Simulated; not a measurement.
C$_{4}$H$_{4}$S···C$_{3}$H$_{6}$O$_{2}$

The calculation's input:

```
crystal:
  periodic: [false, false, false]
  atoms:
    - {symbol: C, position_ang: [-0.600402, -0.837201, -2.286127]}
    - {symbol: C, position_ang: [-0.956080, 0.324687, -1.557158]}
    - {symbol: C, position_ang: [0.021454, 1.274494, -1.583812]}
    - {symbol: S, position_ang: [1.369570, 0.758058, -2.491810]}
    - {symbol: C, position_ang: [0.637474, -0.740259, -2.849980]}
    - {symbol: H, position_ang: [-1.233707, -1.708871, -2.380958]}
    - {symbol: H, position_ang: [-1.891340, 0.440100, -1.026624]}
    - {symbol: H, position_ang: [0.023328, 2.246918, -1.115843]}
    - {symbol: H, position_ang: [1.154854, -1.469314, -3.454596]}
    - {symbol: C, position_ang: [1.470723, -1.056453, 0.954312]}
    - {symbol: O, position_ang: [0.878239, 0.060778, 1.610902]}
    - {symbol: C, position_ang: [-0.431393, -0.048801, 1.857753]}
    - {symbol: C, position_ang: [-0.967695, 1.203295, 2.481501]}
    - {symbol: O, position_ang: [-1.079504, -1.026444, 1.595482]}
    - {symbol: H, position_ang: [1.361811, -1.957457, 1.559734]}
    - {symbol: H, position_ang: [1.002264, -1.219119, -0.016686]}
    - {symbol: H, position_ang: [2.521503, -0.804379, 0.831237]}
    - {symbol: H, position_ang: [-0.334465, 1.521368, 3.310495]}
    - {symbol: H, position_ang: [-1.985851, 1.033866, 2.822819]}
    - {symbol: H, position_ang: [-0.960683, 2.004934, 1.739061]}
basis:
  gaussian: {orbitals: "def2-TZVPPD.json"}
hamiltonian: {xc: pbe0, dispersion: d4}
output: {orbitals: {seedname: orbitals}}
```

Launched as:

```sh
dft run in.yaml --threads 11 --pin off --events-out ev --progress --plain --max-ram 166912MiB --backend cuda --devices 0, --max-vram 75GiB
```

Geometry: PBE0-D4/def2-TZVP.

Method: RKS PBE0-D4/def2-TZVPPD.

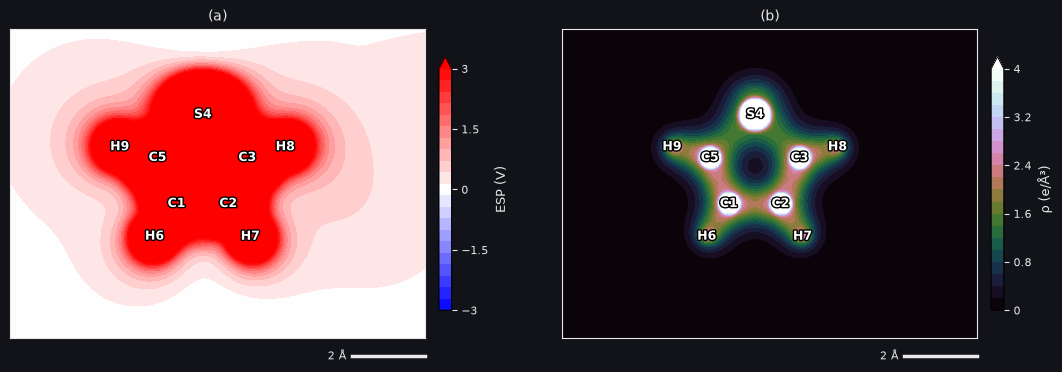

Figure 1. (a) molecular electrostatic potential; (b) electron density on the plane of atoms S4, C5 and H9.

> Describe what can be read from this map.

The plane passes through C, S and H nuclei. C–C (1.36 Å): ρ at the midpoint is about 2.2 e/Å³. C–S (1.71 Å): ρ is about 1.5 e/Å³ halfway. C–H (1.08 Å): the density is about 2.1 e/Å³ at the midpoint. C–C (1.42 Å): ρ at the midpoint is about 2 e/Å³. The potential has no marked negative region in this plane.

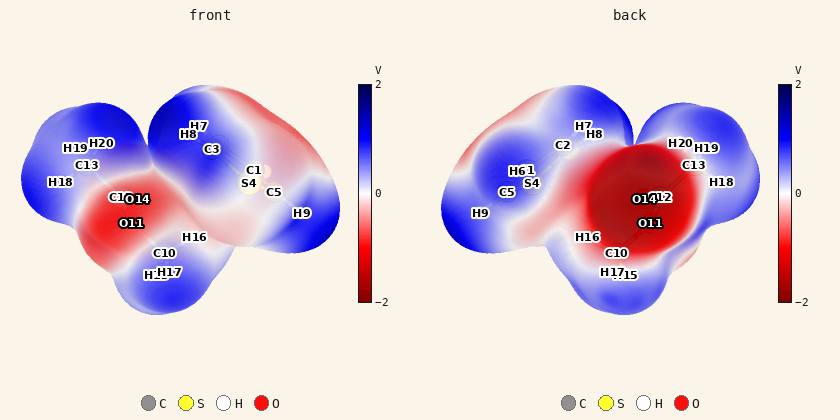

Figure 2. The electrostatic potential painted on the density surface at 0.002 e/bohr³, seen from the front and from behind; red is negative and blue positive.

> Where is the surface potential most negative and most positive?

The most negative region (about −1.7 V) lies over O14, the most positive (about +1.3 V) over H8 and H9. O14 is a likely acceptor of a hydrogen bond.

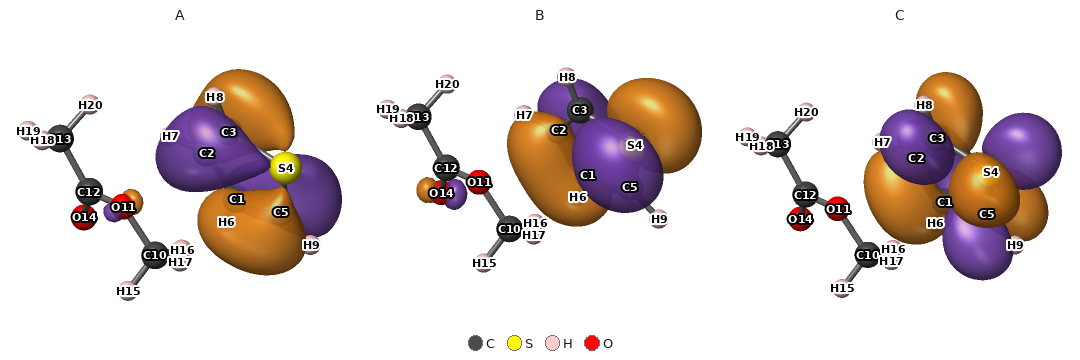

Figure 3. Three frontier orbitals at ±0.08 Å⁻³ᐟ² (orange and purple are the two phases), in no order.

> Order the three orbitals by energy and name them.

B is the HOMO−1 (−7.32 eV). It lies mainly on S4 (about 45 %), C2 (about 20 %) and C1 (about 20 %). A is the HOMO (−6.99 eV). By Hirshfeld shares it lies mainly on C5 (about 30 %), C3 (about 30 %), C1 (about 15 %) and C2 (about 15 %). C is the LUMO (−0.49 eV). By Hirshfeld shares it lies mainly on S4 (about 25 %), C5 (about 20 %), C3 (about 20 %), C1 (about 10 %) and C2 (about 10 %).

> What is the HOMO–LUMO gap?

6.50 eV between the orbital energies.

The PBE0-D4/def2-TZVPPD run behind this (20 atoms in its input) took 2.2 s on one NVIDIA H100 GPU, with 11 threads of AMD EPYC 7R13. The host was shared, so the time is rough. The program was a development build.
